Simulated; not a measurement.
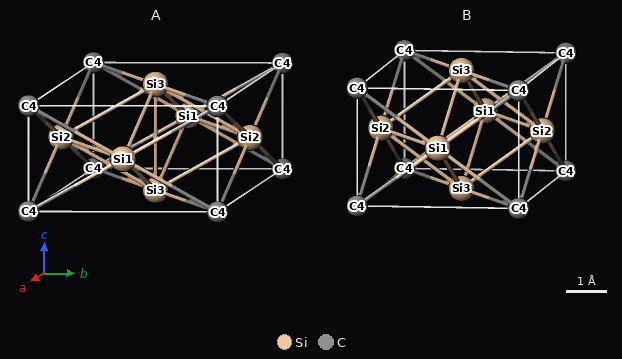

Two geometries of solid Si$_{3}$C (a generated structure, set up in Cmmm) (coarse preliminary run), drawn at one scale. One is the start of a relaxation, the other its converged end. Style: ball-and-stick. Shown: the cell of the calculation, slightly off an axis.

The calculation used DFT PBE, scalar-relativistic, plane waves, PAW. Set-up: plane-wave cutoff 420 eV; k-point mesh 4 × 4 × 6; occupations gaussian; smearing width 0.1 eV; no spin polarisation; cell and atoms relaxed; force threshold 0.04 eV/Å; at most 70 steps.

### Which of the two is the end point?

Structure B is the relaxed one. Over 9 accepted moves (10 points after the start) the energy falls by 218 meV per atom. All forces vanish by symmetry, so only the cell relaxes. Pressure: −12.10 GPa at the start and 0.06 GPa at the end. At 1 point the geometry stayed and the basis and grid were re-selected for the new cell (energy shift of 0.8 meV per atom at most each time). No atom moves by more than 0.005 Å relative to the cell. Cell: a = b 4.752 → 4.068 Å (−14.4 %), c 2.743 → 3.058 Å (+11.5 %), γ 109.5° → 103.4°. Volume −15.7 %. Some distances before and after: Si1–Si1 2.743 → 3.058 Å, Si1–Si2 2.743 → 2.523 Å, Si3–C4 2.743 → 2.523 Å, Si1–C4 2.743 → 2.545 Å. Among the angles between lasting bonds that change: Si3–Si1–Si3 60.0° → 73.9°, Si3–Si1–Si3 120.0° → 106.1°. The space group stays Cmmm (No. 65).

Limits of the set-up: the k-point mesh is coarse for a cell with partly filled bands.

Run time: the PBE cell relaxation behind this (4 atoms in its input) took 31 s (wall time) on one thread of Intel Xeon at 2.5 GHz (Skylake/Cascade Lake), with a peak memory of 0.35 GiB. Command: `dft run input.yaml --threads 1 --pin off --max-ram 2560MiB --backend cpu --events-out ev --progress --plain --runs-dir out`. The host was shared, and the program was a development build.
